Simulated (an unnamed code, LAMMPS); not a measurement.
# Relaxing amorphous SiO2 (84 atoms), part 2 of 4

Aim: bring amorphous SiO2 (84 atoms) to a nearby minimum of the energy and see what moves.

unnamed code; Kohn-Sham DFT, PBE, PAW (set soft_2), plane waves.

The cell: 28 Si and 56 O. The quench rate of 50 K/ps is orders of magnitude faster than experiment. The starting topology of bonds comes from the classical model. Only the Γ point is sampled in the main run, in a cell whose shortest periodic width is 11 Å.

So far. Step 3 (Single point at the start): The r.m.s. force component of 0.69 eV/Å sets the starting point.

**4. Cell and atoms relaxed**

The cell is relaxed with the atoms, since the starting lattice needn't suit this functional.

File input.yaml:

```yaml
crystal:
  lattice:
    - [10.8288, 0.0, 0.0]
    - [0.0, 10.8288, 0.0]
    - [0.0, 0.0, 10.8288]
  atoms:
    [... the 84 atom lines of step 3 ...]
kpoints:
  mp_grid: { grid: [1, 1, 1] }
hamiltonian:
  xc: pbe
scf:
  occupations: { method: fermi_dirac, width: 0.025 }
output:
  forces: true
relax:
  f_tol: 0.04
  max_steps: 250
  cell: {}
```

The run is started by

```console
> dft run input.yaml --threads 4 --pin off --max-ram 8192MiB --backend cpu --events-out ev --progress --plain --runs-dir out
```

Numbers of over 12 decimals in the logs are rounded to 6 here.

Log:

```text
[...]
Crystal: 84 atoms, lattice volume = 1269.817 Å³
Basis set: ecut = 420 eV, 24837 PW (Γ), exchange–correlation on 150×150×150 points (8 copies of the dense FFT grid, shifted against one another)
Bands: 308, of which v1, the nominal top of the filled ones, is band 224 counted from 1 (223 counted from 0)
Symmetry: 1 space group operations
[...]
k-points: 1
[...]
SCF iter   1: F=—  HF=-49664.486633 eV  |F-HF|=—  |Δ(HF+E_count)|=         —  Δρ=1.96e-3  dr2=3.59e-2  ethr=1.77e-3  ⟨swp⟩=7.0  Hψ=1544  notcnv=0  defer=49
[...]
SCF iter   8: F=-49664.488270 eV  HF=-49664.488270 eV  |F-HF|=6.59e-8  |Δ(HF+E_count)|=   9.50e-8  Δρ=2.75e-6  dr2=8.12e-8  ethr=2.23e-11  ⟨swp⟩=4.0  Hψ=933  notcnv=0
SCF 1 converged in 8 iterations: F = -49664.488270 eV  dr2 = 8.12e-8
[...]
relax step   1: F+E_penalty+E_count = -49664.48827033 eV  Δ(F+E_penalty+E_count) = +0.000e0 eV  max|allowed force component| = 1.995e0 eV/Å  Δτ_max = 0.0000 Å  P = +2.985 GPa  Ω = 1269.817 Å³  (8 SCF iters, dr2 threshold 1.00e-7 eV, accepted)
[... from here on, the SCF cycles and remarks between the steps are left out ...]
relax step   2: F+E_penalty+E_count = -49666.39511273 eV  Δ(F+E_penalty+E_count) = -1.907e0 eV  max|allowed force component| = 1.442e0 eV/Å  Δτ_max = 0.0629 Å  P = +1.470 GPa  Ω = 1276.661 Å³  energy of the carried Pulay correction = -2.154e-2 eV  (7 SCF iters, dr2 threshold 8.40e-6 eV, accepted)
relax step   3: F+E_penalty+E_count = -49668.65785989 eV  Δ(F+E_penalty+E_count) = -2.263e0 eV  max|allowed force component| = 3.825e-1 eV/Å  Δτ_max = 0.2000 Å  P = +0.693 GPa  Ω = 1245.078 Å³  energy of the carried Pulay correction = +7.885e-2 eV  (7 SCF iters, dr2 threshold 8.40e-6 eV, accepted)
relax step   4: F+E_penalty+E_count = -49669.05308590 eV  Δ(F+E_penalty+E_count) = -3.952e-1 eV  max|allowed force component| = 9.654e-2 eV/Å  Δτ_max = 0.2000 Å  P = -0.049 GPa  Ω = 1226.643 Å³  energy of the carried Pulay correction = +1.386e-1 eV  (7 SCF iters, dr2 threshold 8.40e-6 eV, accepted)
relax step   5: F+E_penalty+E_count = -49669.10327892 eV  Δ(F+E_penalty+E_count) = -5.019e-2 eV  max|allowed force component| = 3.444e-2 eV/Å  Δτ_max = 0.0905 Å  P = +0.010 GPa  Ω = 1223.942 Å³  energy of the carried Pulay correction = +1.475e-1 eV  (7 SCF iters, dr2 threshold 5.83e-7 eV, accepted)
relax step   6: F+E_penalty+E_count = -49669.09709446 eV  Δ(F+E_penalty+E_count) = +6.184e-3 eV  max|allowed force component| = 3.464e-2 eV/Å  Δτ_max = 0.0000 Å  P = -0.041 GPa  Ω = 1223.942 Å³  stress off target by 3.42e-1 GPa  SCF on the basis re-selected at this cell (its energy is not comparable with the rows above)  (7 SCF iters)
relax step   7: F+E_penalty+E_count = -49669.12050553 eV  Δ(F+E_penalty+E_count) = -2.341e-2 eV  max|allowed force component| = 5.913e-2 eV/Å  Δτ_max = 0.0689 Å  P = +0.048 GPa  Ω = 1219.936 Å³  energy of the carried Pulay correction = +1.298e-2 eV  (7 SCF iters, dr2 threshold 2.93e-7 eV, accepted)
relax step   8: F+E_penalty+E_count = -49669.12101477 eV  Δ(F+E_penalty+E_count) = -5.092e-4 eV  max|allowed force component| = 5.499e-3 eV/Å  Δτ_max = 0.0121 Å  P = +0.004 GPa  Ω = 1221.207 Å³  energy of the carried Pulay correction = +8.816e-3 eV  (7 SCF iters, dr2 threshold 2.19e-7 eV, accepted)
relax step   9: F+E_penalty+E_count = -49669.10944594 eV  Δ(F+E_penalty+E_count) = +1.157e-2 eV  max|allowed force component| = 5.345e-3 eV/Å  Δτ_max = 0.0000 Å  P = -0.008 GPa  Ω = 1221.207 Å³  stress off target by 3.89e-2 GPa  SCF on the basis re-selected at this cell (its energy is not comparable with the rows above)  (6 SCF iters)
[...]
SCF converged after 6 iterations
Free energy (F): -49669.109446 eV
[...]
Internal energy: -49669.109446 eV  (E = F + TS)
E sigma→0 (E₀):  -49669.109446 eV
Fermi energy:    3.965169 eV
[...]
--- Forces (eV/Å), atoms counted from 1 ---
  atom   1  Si     0.00158064    -0.00135799    -0.00212621
  atom   2  Si    -0.00519996    -0.00105215     0.00308208
  atom   3  Si     0.00464952    -0.00143487     0.00214642
  atom   4  Si    -0.00118037     0.00037414    -0.00251391
  atom   5  Si    -0.00066663    -0.00104207    -0.00117321
  atom   6  Si     0.00139515    -0.00038111    -0.00151002
  atom   7  Si     0.00224287    -0.00061927     0.00097685
  atom   8  Si     0.00109190     0.00163466     0.00272158
  atom   9  Si    -0.00293897     0.00375602     0.00415584
  atom  10  Si    -0.00276047    -0.00054879    -0.00210421
  atom  11  Si     0.00187957     0.00283249    -0.00407411
  atom  12  Si    -0.00355094    -0.00196388     0.00207643
  atom  13  Si    -0.00065954     0.00126638    -0.00252033
  atom  14  Si    -0.00037011     0.00041742    -0.00085823
[...]
atom  83  O      0.00405926     0.00270757    -0.00113150
  atom  84  O      0.00001284    -0.00148886    -0.00025187
  max |Σ_I F_I| component: 1.64e-5 eV/Å
--- Stress (GPa, compression-positive) ---
       -0.001255       0.023200      -0.023021
        0.023204      -0.021978      -0.006024
       -0.023019      -0.006026       0.000704
  P = ⅓ Tr σ = -0.0075 GPa (-0.075 kbar)
--- Relaxed structure (7 steps of the walk, 7 accepted, 2 SCFs on fresh bases) ---
  F+E_penalty+E_count = -49669.10944594 eV   max|allowed force component| = 5.345e-3 eV/Å   (the final SCF, on the basis selected at the relaxed cell)
  cell:  # Å, volume = 1221.2066 Å³
    - [10.721351, 0.440986, -0.334754]
    - [0.440986, 10.490849, -0.054060]
    - [-0.334754, -0.054060, 10.886891]
  atoms:
    - { symbol: Si, position: [0.750424, 0.269388, 0.620159] }
    - { symbol: Si, position: [0.461281, 0.854849, 0.388848] }
    - { symbol: Si, position: [0.951393, 0.747970, 0.659736] }
    - { symbol: Si, position: [0.274426, 0.013816, 0.188125] }
[...]
- { symbol: O, position: [0.260447, 0.102293, 0.752753] }
```

It took 88 s on 4 threads of Arm Neoverse V1, shared host; peak memory 1.4 GiB; 5.6 min of CPU time.

Relaxation path:

```tsv
step	energy less that of the first step (eV)	largest force component (eV/Å)	pressure (GPa)	volume (Å³)
1	0.0000	1.9948	2.98	1269.82
2	-1.9068	1.4422	1.47	1276.66
3	-4.1696	0.3825	0.69	1245.08
4	-4.5648	0.0965	-0.05	1226.64
5	-4.6150	0.0344	0.01	1223.94
6*	-4.6088	0.0346	-0.04	1223.94
7	-4.6322	0.0591	0.05	1219.94
8	-4.6327	0.0055	0.00	1221.21
9*	-4.6212	0.0053	-0.01	1221.21
```

Relaxation steps marked * repeat the geometry before them on a plane-wave basis chosen anew for their cell, so energy and pressure can jump there.

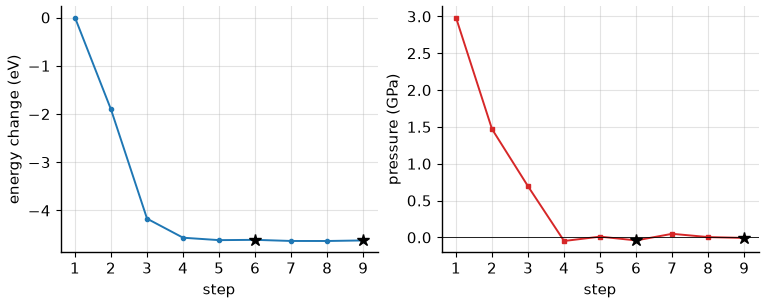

Energy and pressure along the relaxation. Stars mark steps on a basis chosen anew.

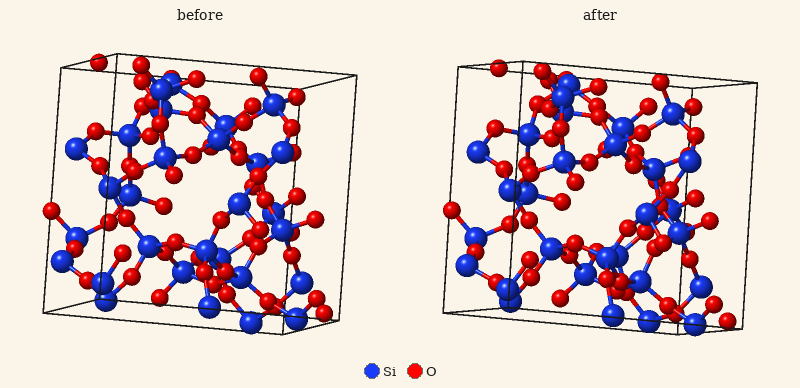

The structure before and after the relaxation, drawn at the same scale. Bonds to atoms that aren't drawn are left out.

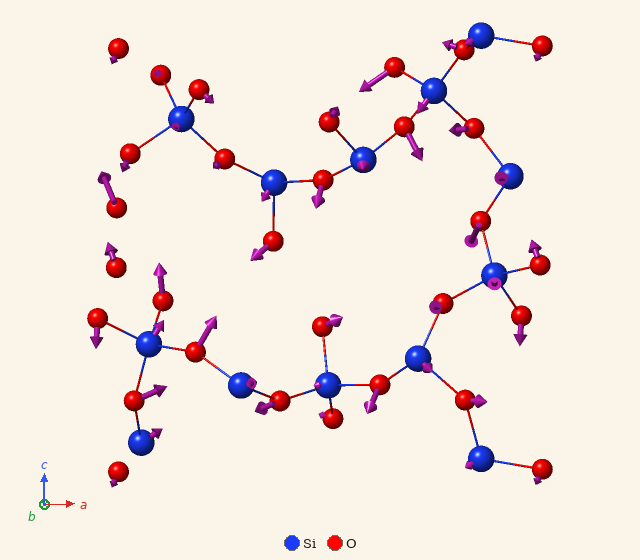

Displacements in the relaxation, exaggerated, measured against the changing cell; the longest in the cell stands for 0.53 Å. Drawn is a slice 4 Å thick, seen along the normal of the ac plane. Bonds to atoms that aren't drawn are left out.

```tsv
cell as run	before	after	change
a (Å)	10.829	10.736	-0.9 %
b (Å)	10.829	10.500	-3.0 %
c (Å)	10.829	10.892	+0.6 %
α (°)	90.00	90.65	+0.7 %
β (°)	90.00	93.56	+4.0 %
γ (°)	90.00	85.23	-5.3 %
volume (Å³/atom)	15.12	14.54	-3.8 %
```

The atoms that moved most (Å, as changes of fractional coordinates times the final cell):

```tsv
atom	dx	dy	dz	length
O69	-0.072	0.452	-0.260	0.526
O36	-0.107	0.421	0.290	0.522
O41	0.376	-0.244	0.130	0.467
O59	0.193	-0.366	0.076	0.421
O60	-0.158	0.340	0.082	0.384
O30	0.257	-0.235	0.140	0.375
O56	-0.126	-0.268	-0.220	0.369
O79	0.170	-0.086	0.313	0.367
```

The relaxation changed the energy by -55.0 meV/atom, and atoms moved by 0.23 Å r.m.s., 0.53 Å at most.

**5. Distances and neighbours after relaxation**

Bonds before and after, by the cutoffs listed below:

```tsv
pair	bonds before	bonds after	mean before (Å)	mean after (Å)	spread before (Å)	spread after (Å)
O-Si	112	112	1.619	1.633	0.028	0.011
```

Density 2.29 g/cm³, 14.54 Å³ an atom.

g(r), total and by pair (bins of 0.2 Å):

```tsv
r (Å)	total	O-O	O-Si	Si-Si
1.60	5.80	0.00	13.05	0.00
1.80	0.00	0.00	0.00	0.00
2.00	0.00	0.00	0.00	0.00
2.20	0.00	0.00	0.00	0.00
2.40	0.00	0.00	0.00	0.00
2.60	2.38	5.36	0.00	0.00
2.80	1.03	2.15	0.00	0.60
3.00	0.61	0.24	0.14	3.93
3.20	0.66	0.39	0.39	2.80
3.40	0.72	0.67	0.93	0.00
3.60	0.91	0.65	1.36	0.19
3.80	0.94	0.58	1.48	0.25
4.00	1.04	0.54	1.74	0.23
4.20	1.52	1.00	2.13	1.04
4.40	0.89	0.82	0.87	1.21
4.60	0.81	0.96	0.60	1.05
4.80	1.08	1.60	0.55	1.18
5.00	1.23	1.54	0.89	1.34
```

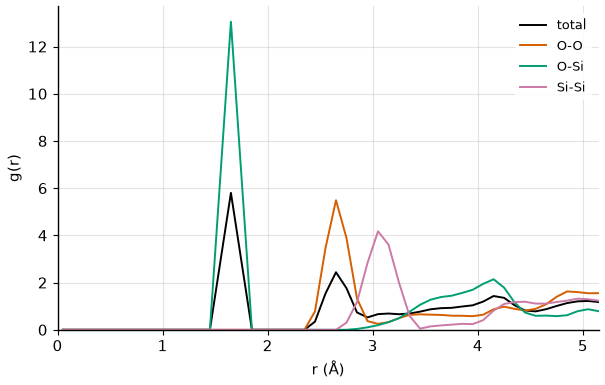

Pair distribution functions, lightly smoothed.

Bonds by pair of elements; cutoffs follow the first minimum of g(r), held within bounds set by covalent radii, and pairs that aren't listed don't count as bonded:

```tsv
pair A-B	cutoff (Å)	bonds	mean length (Å)	spread (Å)	shortest (Å)	B about A	A about B
O-Si	2.08	112	1.63	0.011	1.61	2	4
```

How many atoms have how many bonded neighbours:

```tsv
element	mean	2	4
O	2	56	0
Si	4	0	28
```

Bond angles (no mean is given where the spread exceeds 20°):

```tsv
angle	count	mean (°)	spread (°)
O-Si-O	168	110	4.6
Si-O-Si	56	144	14.1
```

Oxygen atoms by the number of network formers (Si, P, Ge, B, Al, As, Ga) bound to them:

```tsv
network formers bound to O	O atoms	per cent
0	0	0
1	0	0
2	56	100
```

Network units: each former by its oxygen neighbours and how many of them bridge to another former:

```tsv
former	O neighbours	bridging O	atoms
Si	4	4	28
```

Rings of the network by King's shortest-path rule, up to 12 atoms, one path for each pair of neighbours; H, halogens, alkali and alkaline-earth atoms are left out, and the last column divides by all other atoms, bonded or not:

```tsv
ring size (atoms)	rings	per network atom
8	5	0.06
10	12	0.143
12	15	0.179
```

By these cutoffs all O atoms have 2 and all Si atoms have 4 bonded neighbours. The O-Si-O angle averages 110° with a spread of 5°. 100 % of the oxygens bridge two formers (Si) and 0 % are non-bridging. The commonest Si unit has 4 oxygens, 4 of them shared with other formers (28 of 28 atoms). Rings of 12 atoms are the most common (47 % of those counted); sizes run from 8 to 12, where the search stops.

(Part 2 of 4 ends here.)

[Logs are printed without paths, hosts, clocks, repeated set-up lines and the standing remarks that a program may print on its own settings, such as how far it seeks lower states.]

[Hosts, paths, dates, database ids (printed as entryN), source tags and the programs' standing remarks are cut or masked in the printed files.]
